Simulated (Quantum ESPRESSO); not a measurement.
# Band gap under strain: Zr₂CO₂ MXene monolayer

Runs of a Zr₂CO₂ MXene monolayer, by vdW-DF-cx in Quantum ESPRESSO; each point is a run of its own.

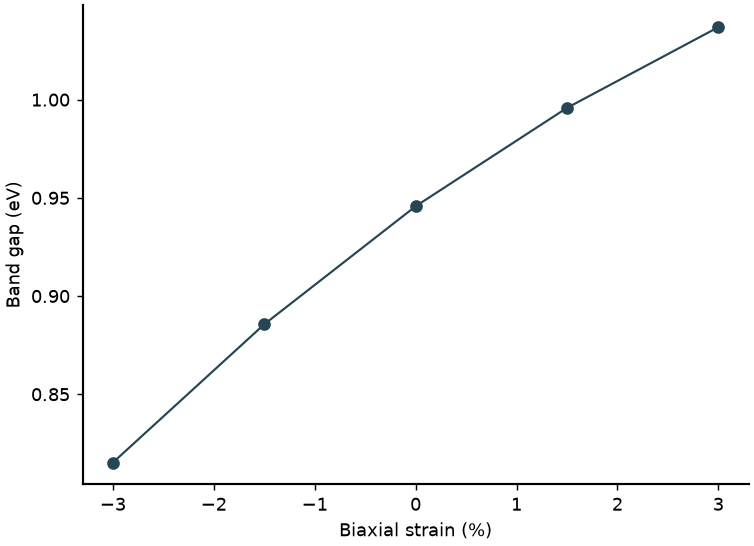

The gap is 0.95 eV in the starting cell, from which the strain counts, 0.82 eV at −3 % and 1.04 eV at +3 %. The gaps are taken between the mesh's k-points, so a finer mesh can make them a little smaller.

```
Biaxial strain (%)  Band gap (eV)
                −3          0.815
              −1.5          0.886
                 0          0.946
               1.5          0.996
                 3           1.04
```

Unless a measurement is named, the values are calculated.

The run (Quantum ESPRESSO, whole script of 5 runs, vdW-DF-cx, Zr2CO2, k-mesh 12×12×1, cutoff 40 Ry) took 6.8 min on 2 MPI ranks of AMD EPYC 9R45 (Zen 5), shared host.

[This study's Quantum ESPRESSO runs used version 7.5.]
